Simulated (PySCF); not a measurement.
**Frequency calculation of ZrSBr$_{2}$**

System: ZrSBr$_{2}$.
Method: RKS-based PBE0, Zr def2-SVP with ECP28, S def2-SVP, Br def2-SVP; non-relativistic Hamiltonian with a scalar-relativistic core potential; density fitting (PySCF 2.14.0).

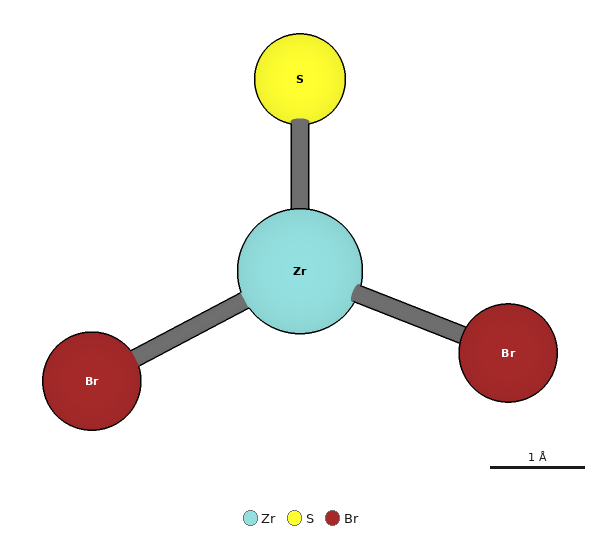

The structure (ball-and-stick view, seen at a tilt). Sticks mark near contacts. Bond lengths as drawn: Br–Zr 2.51 Å and S–Zr 2.19 Å.

Input file:
```python
from pyscf import gto, scf, dft
mol = gto.M(atom='''
Zr    -0.183223    -0.317366     0.000000
S     -1.277706    -2.213150     0.000000
Br     2.322372    -0.501098     0.000000
Br    -1.595218     1.760623    -0.000000''',
    basis={'Zr': 'def2-SVP', 'S': 'def2-SVP', 'Br': 'def2-SVP'},
    ecp={'Zr': 'def2-SVP'},
    charge=0, spin=0)
mf = dft.RKS(mol, xc='PBE0')
mf.grids.atom_grid = (75, 302)
aux = {'Zr': 'def2-universal-JKFIT', 'S': 'def2-universal-JKFIT', 'Br': 'def2-universal-JKFIT'}
mf = mf.density_fit(auxbasis=aux)
mf.conv_tol = 1e-09
mf.diis_space = 10
mf.max_cycle = 60
mf.verbose = 4
mf.kernel()
```

The script is an equivalent of the set-up of the self-consistent field. The run itself was carried out by a driver, which started from the orbitals of the step before it where there was one and computed the further properties.

Launch command:
```bash
OMP_NUM_THREADS=2 python axn.py task.json out
```

The program's output:
```
init E= -5592.24825398646
  HOMO = -0.281665722067749  LUMO = -0.139628586233623  gap/eV = 3.86503
cycle= 1 E= -5592.24825398647  delta_E= -1.18e-11  |g|= 2.57e-06  |ddm|= 3.86e-06
  HOMO = -0.281666016103419  LUMO = -0.139627881752728  gap/eV = 3.86505
Extra cycle  E= -5592.24825398644  delta_E= 2.64e-11  |g|= 7.84e-06  |ddm|= 1.13e-05
converged SCF energy = -5592.24825398644
```

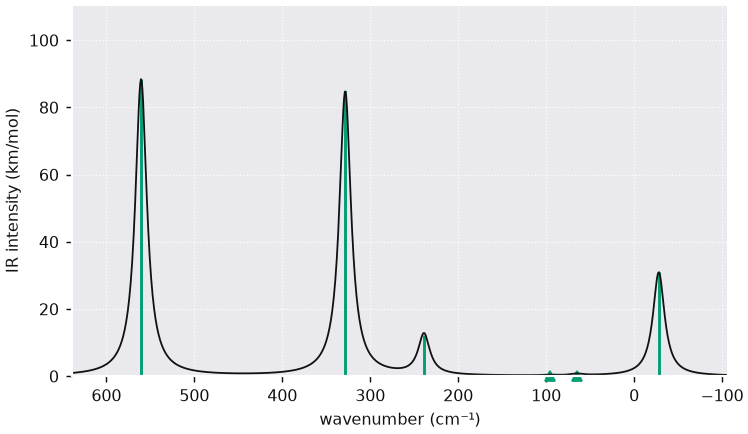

Harmonic infrared spectrum, unscaled: sticks (degenerate modes added up, dark ones marked on the axis) with a Lorentzian envelope of 16 cm⁻¹ full width, scaled to the tallest stick; imaginary modes are drawn at negative wavenumbers. 6 modes from 28i to 561 cm⁻¹, 1 imaginary beyond 8i (28i cm⁻¹): not a clean minimum; so soft a mode can be a shallow saddle, an incomplete relaxation or noise of the force constants. The strongest line is at 561 cm⁻¹ (88 km/mol). All modes, in cm⁻¹ (km/mol): 28i (31), 65 (0.5), 96 (0.2), 239 (12.1), 328 (85), 561 (88).

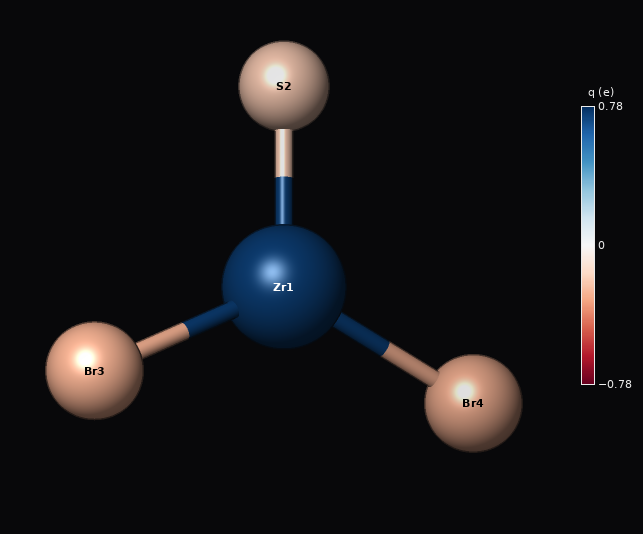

Mulliken charges, as the colour of each atom (ball-and-stick view, seen at a tilt; atoms are numbered from 1 in the order of the input). By element: Zr +0.74, S −0.20 and Br −0.27 e.

Summary:

| quantity | value |
| --- | --- |
| outcome | converged |
| total energy | −5592.248254 hartree |
| HOMO | −7.66 eV |
| LUMO | −3.80 eV |
| zero-point energy | 0.002934 hartree |
| dipole moment | 1.77 D |
| wavenumbers, lowest and highest | 28i and 561 cm⁻¹ |
| hardware | 2 threads of Intel Xeon (Granite Rapids), 64 GiB of memory available, shared host |
| wall time | 79 s (CPU time 2.2 min) |
| peak memory | 1.2 GiB |
